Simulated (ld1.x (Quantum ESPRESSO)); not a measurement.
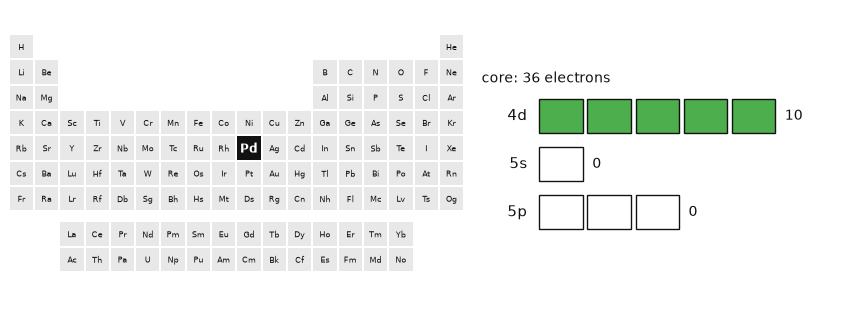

Left, the place of palladium in the periodic table; right, the valence shells of the reference configuration: a box for each of the 2l + 1 orbitals, shaded by the share of the shell that is filled, with the electron count at the right.

# Pd: pseudopotential generation (part 1 of 2)

- system: palladium (Pd, Z = 46), core [Kr], reference valence 4d10 5s0 5p0, valence charge 10.
- method: TM potential, PBE, scalar-relativistic, made with ld1.x (Quantum ESPRESSO) 7.5

Input file:
```
 &input
   title='Pd', zed=46., rel=1, dft='PBE', iswitch=3,
   config='[Kr] 4d10 5s0 5p0',
   nld=3, rlderiv=4.10, eminld=-2.0, emaxld=5.0, deld=0.02
 /
 &inputp
   pseudotype=2, tm=.true., lloc=2,
   nlcc=.false.,
   file_pseudopw='Pd.UPF', file_wfcaegen='ae.wfc', file_wfcncgen='nc.wfc', file_beta='beta', file_chi='chi'
 /
3
5S  1  0   0.00   0.00  2.16  2.16  0.0
5P  2  1   0.00   0.00  3.80  3.80  0.0
4D  3  2  10.00   0.00  2.00  2.00  0.0
 &test
   configts(1)='4d10 5s0 5p0'
 /
```

Input of the test run:
```
 &input
   title='Pd', zed=46., rel=1, dft='PBE', iswitch=2,
   config='[Kr] 4d10 5s0 5p0'
 /
 &test
   file_pseudo='Pd.UPF', nconf=8,
   configts(1)='4d10 5s0 5p0',
   configts(2)='4d9 5s0 5p0',
   configts(3)='4d8 5s0 5p0',
   configts(4)='4d7 5s0 5p0',
   configts(5)='4d9 5s0 5p1',
   configts(6)='4d9.5 5s0 5p0',
   configts(7)='4d9 5s1 5p0',
   configts(8)='4d8 5s1 5p0'
 /
```

Hardware: 1 CPU thread, shared host.

Launched with:
```bash
ld1.x < Pd.in > Pd.out
```

Output:
```
     Program LD1 v.7.5
     --------------------------- All-electron run ----------------------------

     Pd
     scalar relativistic calculation

     atomic number is 46.00
     dft =PBE   lsd =0 sic =0 latt =0  beta=0.20 tr2=1.0E-14
     Exchange-correlation= PBE
                           (   1   4   3   4   0   0   0)
     mesh =1235 r(mesh) =  99.12271 a.u. xmin = -7.00 dx = 0.01250
     1 Ry =  13.60569312 eV, c = 137.03599908

     n l     nl                  e(Ry)          e(Ha)          e(eV)
     1 0     1S 1( 2.00)     -1776.1962      -888.0981    -24166.3802
     2 0     2S 1( 2.00)      -259.3229      -129.6615     -3528.2678
     2 1     2P 1( 6.00)      -232.4914      -116.2457     -3163.2072
     3 0     3S 1( 2.00)       -46.7496       -23.3748      -636.0611
     3 1     3P 1( 6.00)       -37.9302       -18.9651      -516.0664
     4 0     4S 1( 2.00)        -6.2717        -3.1359       -85.3312
     4 1     4P 1( 6.00)        -3.7630        -1.8815       -51.1986
     3 2     3D 1(10.00)       -23.9242       -11.9621      -325.5048
     4 2     4D 1(10.00)        -0.2975        -0.1487        -4.0476
     5 0     5S 1( 0.00)        -0.2441        -0.1221        -3.3218
     5 1     5P 1( 0.00)        -0.0230        -0.0115        -0.3132

     final scf error:  7.7E-16 reached in  27 iterations

     Etot =  -10091.788518 Ry,   -5045.894259 Ha, -137305.777636 eV

     Ekin =   10467.765978 Ry,    5233.882989 Ha,  142421.211579 eV
     Encl =  -24386.667587 Ry,  -12193.333794 Ha, -331797.515482 eV
     Eh   =    4114.946448 Ry,    2057.473224 Ha,   55986.698584 eV
     Exc  =    -287.833356 Ry,    -143.916678 Ha,   -3916.172318 eV

     normalization and overlap integrals

     s(1S/1S) =  1.000000  <r> =   0.0319  <r2> =    0.0014  r(max) =   0.0207
     s(2S/2S) =  1.000000  <r> =   0.1383  <r2> =    0.0226  r(max) =   0.1175
     s(2P/2P) =  1.000000  <r> =   0.1206  <r2> =    0.0178  r(max) =   0.0938
     s(3S/3S) =  1.000000  <r> =   0.3793  <r2> =    0.1646  r(max) =   0.3401
     s(3P/3P) =  1.000000  <r> =   0.3787  <r2> =    0.1666  r(max) =   0.3358
     s(4S/4S) =  1.000000  <r> =   0.9469  <r2> =    1.0171  r(max) =   0.8469
     s(4P/4P) =  1.000000  <r> =   1.0444  <r2> =    1.2533  r(max) =   0.9129
     s(3D/3D) =  1.000000  <r> =   0.3576  <r2> =    0.1526  r(max) =   0.2819
     s(4D/4D) =  1.000000  <r> =   1.5904  <r2> =    3.2563  r(max) =   1.1012
     s(5S/5S) =  1.000000  <r> =   3.4552  <r2> =   14.0373  r(max) =   2.6748
     s(5P/5P) =  1.000000  <r> =   6.4137  <r2> =   52.0723  r(max) =   4.5216

     ------------------------ End of All-electron run ------------------------

     --------------------- Generating NC pseudopotential ---------------------

      Generating local pot.: lloc=2, matching radius rcloc =   2.0000

      Wfc   5S  rcut= 2.163  Using Troullier-Martins method

      Wfc   5P  rcut= 3.843  Using Troullier-Martins method

     ------------------- End of pseudopotential generation -------------------

     --------------------------- All-electron run ----------------------------

     Pd
     scalar relativistic calculation

     atomic number is 46.00
     dft =PBE   lsd =0 sic =0 latt =0  beta=0.20 tr2=1.0E-14
     Exchange-correlation= PBE
                           (   1   4   3   4   0   0   0)
     mesh =1235 r(mesh) =  99.12271 a.u. xmin = -7.00 dx = 0.01250
     1 Ry =  13.60569312 eV, c = 137.03599908

     n l     nl                  e(Ry)          e(Ha)          e(eV)
     1 0     1S 1( 2.00)     -1776.1962      -888.0981    -24166.3802
     2 0     2S 1( 2.00)      -259.3229      -129.6615     -3528.2678
     2 1     2P 1( 6.00)      -232.4914      -116.2457     -3163.2072
     3 0     3S 1( 2.00)       -46.7496       -23.3748      -636.0611
     3 1     3P 1( 6.00)       -37.9302       -18.9651      -516.0664
     4 0     4S 1( 2.00)        -6.2717        -3.1359       -85.3312
     4 1     4P 1( 6.00)        -3.7630        -1.8815       -51.1986
     3 2     3D 1(10.00)       -23.9242       -11.9621      -325.5048
     4 2     4D 1(10.00)        -0.2975        -0.1487        -4.0476
     5 0     5S 1( 0.00)        -0.2441        -0.1221        -3.3218
     5 1     5P 1( 0.00)        -0.0230        -0.0115        -0.3132

     final scf error:  7.7E-16 reached in  27 iterations

     Etot =  -10091.788518 Ry,   -5045.894259 Ha, -137305.777636 eV

     Ekin =   10467.765978 Ry,    5233.882989 Ha,  142421.211579 eV
     Encl =  -24386.667587 Ry,  -12193.333794 Ha, -331797.515482 eV
     Eh   =    4114.946448 Ry,    2057.473224 Ha,   55986.698584 eV
     Exc  =    -287.833356 Ry,    -143.916678 Ha,   -3916.172318 eV

     normalization and overlap integrals

     s(1S/1S) =  1.000000  <r> =   0.0319  <r2> =    0.0014  r(max) =   0.0207
     s(2S/2S) =  1.000000  <r> =   0.1383  <r2> =    0.0226  r(max) =   0.1175
     s(2P/2P) =  1.000000  <r> =   0.1206  <r2> =    0.0178  r(max) =   0.0938
     s(3S/3S) =  1.000000  <r> =   0.3793  <r2> =    0.1646  r(max) =   0.3401
     s(3P/3P) =  1.000000  <r> =   0.3787  <r2> =    0.1666  r(max) =   0.3358
     s(4S/4S) =  1.000000  <r> =   0.9469  <r2> =    1.0171  r(max) =   0.8469
     s(4P/4P) =  1.000000  <r> =   1.0444  <r2> =    1.2533  r(max) =   0.9129
     s(3D/3D) =  1.000000  <r> =   0.3576  <r2> =    0.1526  r(max) =   0.2819
     s(4D/4D) =  1.000000  <r> =   1.5904  <r2> =    3.2563  r(max) =   1.1012
     s(5S/5S) =  1.000000  <r> =   3.4552  <r2> =   14.0373  r(max) =   2.6748
     s(5P/5P) =  1.000000  <r> =   6.4137  <r2> =   52.0723  r(max) =   4.5216

     ------------------------ End of All-electron run ------------------------

     Computing logarithmic derivative in   4.11701
     Computing logarithmic derivative in   4.11701
     Computing the partial wave expansion
     R is outside the sphere for l=    0 j= 0.00
     R is outside the sphere for l=    1 j= 0.00
       no projector for channel:   2

     ---------------------- Testing the pseudopotential ----------------------

     Pd
     scalar relativistic calculation

     atomic number is 46.00   valence charge is 10.00
     dft =PBE   lsd =0 sic =0 latt =0  beta=0.20 tr2=1.0E-14
     mesh =1235 r(mesh) =  99.12271 xmin = -7.00 dx = 0.01250

     n l     nl             e AE (Ry)        e PS (Ry)    De AE-PS (Ry)
     3 2     4D   1(10.00)       -0.29749       -0.29749        0.00000
     1 0     5S   1( 0.00)       -0.24415       -0.24415        0.00000
     2 1     5P   1( 0.00)       -0.02302       -0.02302       -0.00000

     eps = 2.2E-15  iter = 15

     Etot =  -10091.788518 Ry,   -5045.894259 Ha, -137305.777636 eV
     Etotps =   -57.690498 Ry,     -28.845249 Ha,    -784.919216 eV

     Ekin =      54.453013 Ry,      27.226507 Ha,     740.870985 eV
     Encl =    -159.861474 Ry,     -79.930737 Ha,   -2175.026164 eV
     Ehrt =      57.662554 Ry,      28.831277 Ha,     784.539010 eV
     Ecxc =      -9.944591 Ry,      -4.972295 Ha,    -135.303047 eV

     ---------------------- End of pseudopotential test ----------------------
```

Output of the test run (extracts):
```
     ---------------------- Testing the pseudopotential ----------------------

     Pd
     scalar relativistic calculation

     atomic number is 46.00   valence charge is 10.00
     dft =PBE   lsd =0 sic =0 latt =0  beta=0.20 tr2=1.0E-14
     mesh =1235 r(mesh) =  99.12271 xmin = -7.00 dx = 0.01250

     n l     nl             e AE (Ry)        e PS (Ry)    De AE-PS (Ry)
     3 2     4D   1(10.00)       -0.29749       -0.29749        0.00000
     1 0     5S   1( 0.00)       -0.24415       -0.24415        0.00000
     2 1     5P   1( 0.00)       -0.02302       -0.02302       -0.00000

     eps = 2.2E-15  iter = 15

     Etot =  -10091.788518 Ry,   -5045.894259 Ha, -137305.777636 eV
     Etotps =   -57.690498 Ry,     -28.845249 Ha,    -784.919216 eV

     Ekin =      54.453013 Ry,      27.226507 Ha,     740.870985 eV
     Encl =    -159.861474 Ry,     -79.930737 Ha,   -2175.026164 eV
     Ehrt =      57.662554 Ry,      28.831277 Ha,     784.539010 eV
     Ecxc =      -9.944591 Ry,      -4.972295 Ha,    -135.303047 eV

     ---------------------- End of pseudopotential test ----------------------

     ---------------------- Testing the pseudopotential ----------------------

     Pd
     scalar relativistic calculation

     atomic number is 46.00   valence charge is 10.00
     dft =PBE   lsd =0 sic =0 latt =0  beta=0.20 tr2=1.0E-14
     mesh =1235 r(mesh) =  99.12271 xmin = -7.00 dx = 0.01250

     n l     nl             e AE (Ry)        e PS (Ry)    De AE-PS (Ry)
     3 2     4D   1( 9.00)       -1.07411       -1.07584        0.00174
     1 0     5S   1( 0.00)       -0.81158       -0.80835       -0.00323
     2 1     5P   1( 0.00)       -0.45944       -0.45944        0.00000

     eps = 4.4E-15  iter = 12

     Etot =  -10091.118567 Ry,   -5045.559283 Ha, -137296.662487 eV
     Etotps =   -57.020077 Ry,     -28.510038 Ha,    -775.797663 eV
     dEtot_ae =       0.669951 Ry
     dEtot_ps =       0.670422 Ry,   Delta E=      -0.000471 Ry

     Ekin =      53.368979 Ry,      26.684489 Ha,     726.121946 eV
     Encl =    -151.183965 Ry,     -75.591983 Ha,   -2056.962633 eV
     Ehrt =      50.082472 Ry,      25.041236 Ha,     681.406748 eV
     Ecxc =      -9.287562 Ry,      -4.643781 Ha,    -126.363724 eV

     ---------------------- End of pseudopotential test ----------------------

     ---------------------- Testing the pseudopotential ----------------------

     Pd
     scalar relativistic calculation

     atomic number is 46.00   valence charge is 10.00
     dft =PBE   lsd =0 sic =0 latt =0  beta=0.20 tr2=1.0E-14
     mesh =1235 r(mesh) =  99.12271 xmin = -7.00 dx = 0.01250

     n l     nl             e AE (Ry)        e PS (Ry)    De AE-PS (Ry)
     3 2     4D   1( 8.00)       -2.00839       -2.01797        0.00958  !
     1 0     5S   1( 0.00)       -1.48819       -1.48170       -0.00648  !
     2 1     5P   1( 0.00)       -1.03472       -1.03472        0.00000

     eps = 1.0E-15  iter = 12

     Etot =  -10089.588436 Ry,   -5044.794218 Ha, -137275.843995 eV
     Etotps =   -55.484772 Ry,     -27.742386 Ha,    -754.908786 eV
     dEtot_ae =       2.200082 Ry
     dEtot_ps =       2.205726 Ry,   Delta E=      -0.005644 Ry

     Ekin =      51.259676 Ry,      25.629838 Ha,     697.423416 eV
     Encl =    -140.135379 Ry,     -70.067690 Ha,   -1906.638969 eV
     Ehrt =      41.824991 Ry,      20.912496 Ha,     569.057999 eV
     Ecxc =      -8.434060 Ry,      -4.217030 Ha,    -114.751231 eV

     ---------------------- End of pseudopotential test ----------------------

     ---------------------- Testing the pseudopotential ----------------------

     Pd
     scalar relativistic calculation

     atomic number is 46.00   valence charge is 10.00
     dft =PBE   lsd =0 sic =0 latt =0  beta=0.20 tr2=1.0E-14
     mesh =1235 r(mesh) =  99.12271 xmin = -7.00 dx = 0.01250

     n l     nl             e AE (Ry)        e PS (Ry)    De AE-PS (Ry)
     3 2     4D   1( 7.00)       -3.06040       -3.08427        0.02387  !
     1 0     5S   1( 0.00)       -2.24747       -2.24747        0.00000
     2 1     5P   1( 0.00)       -1.70442       -1.70442        0.00000

     eps = 3.6E-17  iter = 12

     Etot =  -10087.063043 Ry,   -5043.531521 Ha, -137241.484272 eV
     Etotps =   -52.942870 Ry,     -26.471435 Ha,    -720.324436 eV
     dEtot_ae =       4.725475 Ry
     dEtot_ps =       4.747629 Ry,   Delta E=      -0.022154 Ry

     Ekin =      48.114269 Ry,      24.057135 Ha,     654.627982 eV
     Encl =    -127.150579 Ry,     -63.575290 Ha,   -1729.971764 eV
     Ehrt =      33.535742 Ry,      16.767871 Ha,     456.277018 eV
     Ecxc =      -7.442302 Ry,      -3.721151 Ha,    -101.257672 eV

     ---------------------- End of pseudopotential test ----------------------

     ---------------------- Testing the pseudopotential ----------------------

     Pd
     scalar relativistic calculation

     atomic number is 46.00   valence charge is 10.00
     dft =PBE   lsd =0 sic =0 latt =0  beta=0.20 tr2=1.0E-14
     mesh =1235 r(mesh) =  99.12271 xmin = -7.00 dx = 0.01250

     n l     nl             e AE (Ry)        e PS (Ry)    De AE-PS (Ry)
     3 2     4D   1( 9.00)       -0.62724       -1.07584        0.44860  !
     1 0     5S   1( 0.00)       -0.41275       -0.53657        0.12382  !
     2 1     5P   1( 1.00)       -0.12492       -0.20554        0.08062  !

     eps = 8.9E-15  iter = 41

     Etot =  -10091.403492 Ry,   -5045.701746 Ha, -137300.539090 eV
     Etotps =   -57.225612 Ry,     -28.612806 Ha,    -778.594120 eV
     dEtot_ae =       0.385026 Ry
     dEtot_ps =       0.464886 Ry,   Delta E=      -0.079860 Ry

     Ekin =      53.163443 Ry,      26.581722 Ha,     723.325492 eV
     Encl =    -151.183966 Ry,     -75.591983 Ha,   -2056.962640 eV
     Ehrt =      50.082473 Ry,      25.041236 Ha,     681.406753 eV
     Ecxc =      -9.287562 Ry,      -4.643781 Ha,    -126.363725 eV

     ---------------------- End of pseudopotential test ----------------------

     ---------------------- Testing the pseudopotential ----------------------

     Pd
     scalar relativistic calculation

     atomic number is 46.00   valence charge is 10.00
     dft =PBE   lsd =0 sic =0 latt =0  beta=0.20 tr2=1.0E-14
     mesh =1235 r(mesh) =  99.12271 xmin = -7.00 dx = 0.01250

     n l     nl             e AE (Ry)        e PS (Ry)    De AE-PS (Ry)
     3 2     4D   1( 9.50)       -0.66208       -0.66236        0.00027
     1 0     5S   1( 0.00)       -0.51149       -0.51007       -0.00142
     2 1     5P   1( 0.00)       -0.21806       -0.21730       -0.00076

     eps = 3.7E-16  iter = 12

     Etot =  -10091.550850 Ry,   -5045.775425 Ha, -137302.543995 eV
     Etotps =   -57.452813 Ry,     -28.726406 Ha,    -781.685339 eV
     dEtot_ae =       0.237668 Ry
     dEtot_ps =       0.237686 Ry,   Delta E=      -0.000017 Ry

     Ekin =      54.036523 Ry,      27.018261 Ha,     735.204347 eV
     Encl =    -155.859094 Ry,     -77.929547 Ha,   -2120.571009 eV
     Ehrt =      54.015384 Ry,      27.007692 Ha,     734.916738 eV
     Ecxc =      -9.645625 Ry,      -4.822813 Ha,    -131.235414 eV

     ---------------------- End of pseudopotential test ----------------------
```

(Continued in part 2.) Outcome of the run: generated, with a ghost state.

Run time: the calculation behind this took 1.3 s of wall time on one thread (processor not recorded).
